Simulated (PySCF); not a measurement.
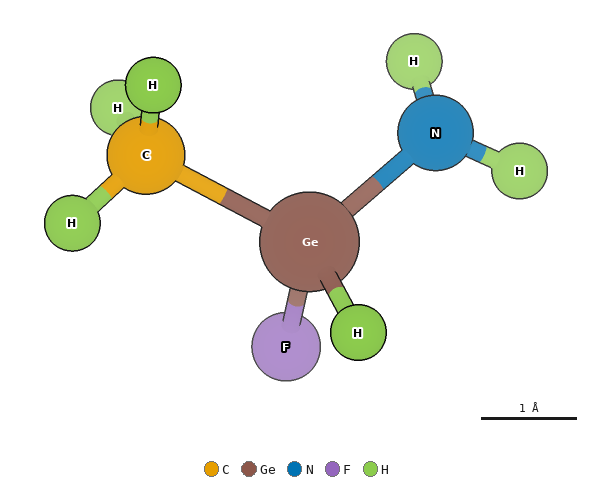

**Figure 1.** The input geometry (ball-and-stick view, seen at an oblique angle). Sticks mark near contacts.

# Geometry relaxation, with input and output: CH6FGeN

The run: geometry relaxation of CH6FGeN. Method and program: PBE0-D3(BJ)/def2-SVPD geometry optimisation, gas phase (PySCF 2.14.0).

## Log
```
step   0  E = -2272.51727705  max force = 0.017182
step   1  E = -2272.51830056  max force = 0.009175
step   2  E = -2272.51912326  max force = 0.004118
step   3  E = -2272.51925285  max force = 0.000516
step   4  E = -2272.51926428  max force = 0.000381
optimisation converged
```

## Trajectory as extended XYZ (Å, eV, eV/Å), 5 frames, from step=0 to step=4
```
10
Properties=species:S:1:pos:R:3:forces:R:3 step=0 energy=-61838.34486
C    -1.4906   -0.2465   -0.0892    0.8835   0.3081  -0.1222
Ge    0.3072    0.5163   -0.3042   -0.6177   0.1040   0.6492
N     1.6073   -0.6501    0.1456    0.0290  -0.3175   0.0860
F     0.3798    1.8969    0.8228   -0.1219  -0.0843  -0.0007
H    -2.2488    0.4763   -0.3751   -0.2232   0.3313  -0.1244
H    -1.6490   -0.5166    0.9519    0.0010  -0.0836   0.3883
H    -1.6017   -1.1340   -0.7034   -0.0312  -0.3868  -0.2744
H     0.6972    1.1825   -1.5925    0.0212   0.1513  -0.5909
H     2.5518   -0.2944    0.1875    0.1388   0.0976  -0.1193
H     1.4468   -1.2306    0.9567   -0.0795  -0.1202   0.1084
10
Properties=species:S:1:pos:R:3:forces:R:3 step=1 energy=-61838.37271
C    -1.2955   -0.5101   -0.3896   -0.4059   0.1264   0.2117
Ge    0.2223    0.6516   -0.1588    0.0867  -0.3238  -0.4718
N     1.6088   -0.3650    0.4266    0.0677   0.1552   0.0505
F    -0.2867    1.8582    1.0310    0.0403   0.0407   0.0372
H    -2.1483    0.0830   -0.7515   -0.0038  -0.0674   0.0182
H    -1.5693   -0.9180    0.5961   -0.0252  -0.0213  -0.0592
H    -1.1277   -1.3462   -1.0804    0.1840   0.0785  -0.0186
H     0.6471    1.4419   -1.4122    0.0408   0.0218   0.2082
H     2.5251    0.0583    0.5091   -0.0152   0.0118   0.0228
H     1.4244   -0.9543    1.2302    0.0307  -0.0220   0.0009
10
Properties=species:S:1:pos:R:3:forces:R:3 step=2 energy=-61838.39510
C    -1.3234   -0.5071   -0.3855   -0.1175   0.0905   0.1147
Ge    0.2256    0.6281   -0.1737   -0.0397  -0.2118  -0.1451
N     1.6258   -0.3604    0.4277   -0.0200   0.0384   0.0359
F    -0.2667    1.8416    1.0185    0.0147   0.0669   0.0635
H    -2.1768    0.0833   -0.7472    0.0341  -0.0069  -0.0134
H    -1.6004   -0.9273    0.5927    0.0284  -0.0142  -0.0255
H    -1.1344   -1.3308   -1.0848    0.0627   0.0010  -0.0283
H     0.6678    1.4392   -1.3963    0.0348   0.0217   0.0202
H     2.5311    0.0844    0.5165   -0.0169   0.0286  -0.0081
H     1.4514   -0.9514    1.2325    0.0191  -0.0143  -0.0138
10
Properties=species:S:1:pos:R:3:forces:R:3 step=3 energy=-61838.39863
C    -1.3350   -0.5041   -0.3810   -0.0260   0.0027   0.0152
Ge    0.2224    0.6148   -0.1786   -0.0144   0.0012   0.0049
N     1.6272   -0.3610    0.4266   -0.0067  -0.0182   0.0265
F    -0.2525    1.8372    1.0180    0.0109   0.0174   0.0107
H    -2.1842    0.0888   -0.7450    0.0101   0.0028  -0.0131
H    -1.6094   -0.9321    0.5933    0.0169  -0.0112  -0.0049
H    -1.1340   -1.3211   -1.0863   -0.0059  -0.0026  -0.0066
H     0.6775    1.4328   -1.3915    0.0062  -0.0002  -0.0129
H     2.5244    0.0998    0.5143   -0.0041   0.0158  -0.0070
H     1.4636   -0.9558    1.2307    0.0129  -0.0077  -0.0128
10
Properties=species:S:1:pos:R:3:forces:R:3 step=4 energy=-61838.39894
C    -1.3387   -0.5031   -0.3797    0.0049   0.0005   0.0005
Ge    0.2214    0.6131   -0.1774   -0.0085   0.0154   0.0196
N     1.6276   -0.3620    0.4264   -0.0064  -0.0084   0.0095
F    -0.2460    1.8393    1.0198    0.0070  -0.0025  -0.0066
H    -2.1860    0.0916   -0.7444    0.0012   0.0033  -0.0025
H    -1.6114   -0.9345    0.5933    0.0049  -0.0059  -0.0003
H    -1.1377   -1.3184   -1.0875   -0.0059   0.0015  -0.0028
H     0.6786    1.4299   -1.3911   -0.0013  -0.0056  -0.0065
H     2.5227    0.1036    0.5119   -0.0018   0.0066  -0.0029
H     1.4696   -0.9600    1.2290    0.0059  -0.0050  -0.0079
```

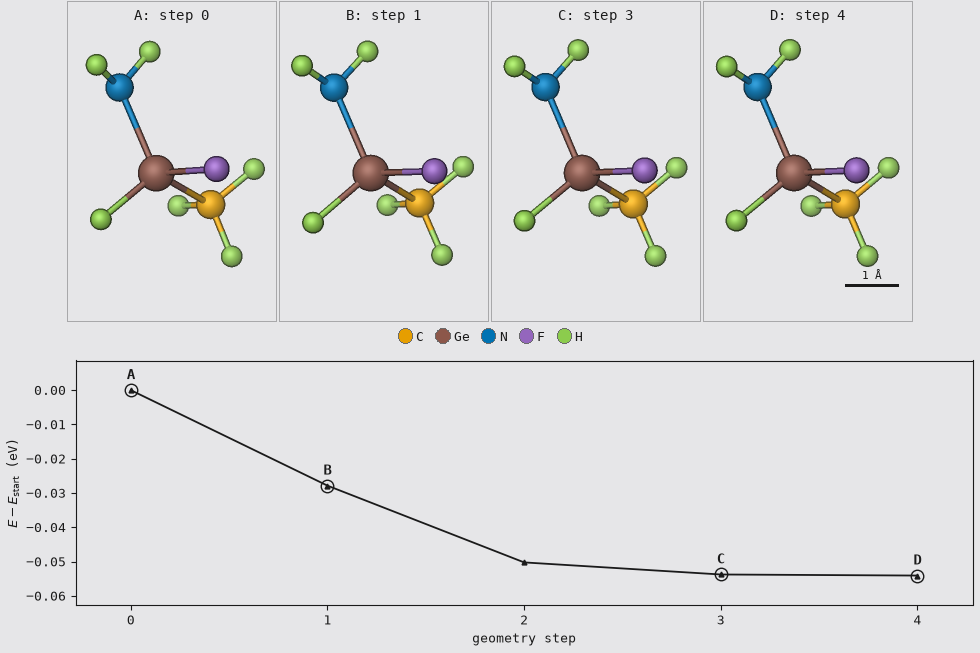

**Figure 2.** Frames of the relaxation (ball-and-stick view, seen at a tilt) above the curves, on which the letters mark them (steps are counted from 0).

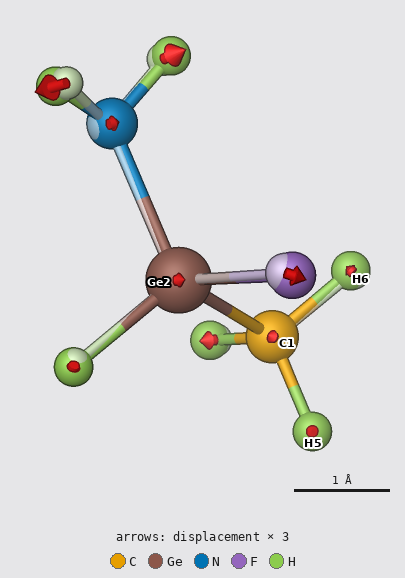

**Figure 3.** Start (faint) and end (solid) with the displacements as red arrows, magnified 3 times (ball-and-stick view, seen at a tilt). The two geometries are laid on each other by the best rigid fit. After 4 geometry steps the energy has fallen by 0.054 eV. The largest force component goes from 0.88 to 0.02 eV/Å. H9 moves most after the best rigid fit: 0.16 Å. By element the largest moves are H 0.16 Å, F 0.08 Å, N 0.05 Å, Ge 0.04 Å, C 0.04 Å. Among the contacts that change: C1–Ge2 1.965 → 1.929 Å, Ge2–H8 1.502 → 1.533 Å, C1–H5 1.086 → 1.098 Å, Ge2–N3 1.804 → 1.815 Å. Among the angles that change: F4–Ge2–H8 100.8° → 104.1°, C1–Ge2–H8 120.2° → 117.8°, N3–Ge2–F4 108.3° → 110.5°. (Atoms are counted from 1 in the order of the input.)

The run was set up as follows.

## The input
```
{"job": {"xc": "PBE0", "basis": "def2-SVPD", "d3": "d3bj", "grid": 2, "kind": "geom"}, "charge": 0, "multiplicity": 1}
C     -1.490570    -0.246445    -0.089233
Ge     0.307237     0.516290    -0.304194
N      1.607344    -0.650107     0.145583
F      0.379780     1.896907     0.822827
H     -2.248762     0.476340    -0.375093
H     -1.649024    -0.516578     0.951953
H     -1.601736    -1.133960    -0.703442
H      0.697153     1.182527    -1.592530
H      2.551763    -0.294374     0.187483
H      1.446814    -1.230600     0.956646
```

The first line tells a small driver script what to run in PySCF; the rest is the geometry in Å.

Launched with:
```bash
OMP_NUM_THREADS=1 python <driver script> task.json out
```

## Summary

```csv
quantity,value
outcome,converged
total energy,−2272.519264 hartree
dipole moment,2.12 D
point group,C1
hardware,"1 CPU thread, shared host"
wall time,46 s
peak memory,0.6 GiB
```

Hardware: one thread of Arm Neoverse V2. The machine was shared with other jobs.
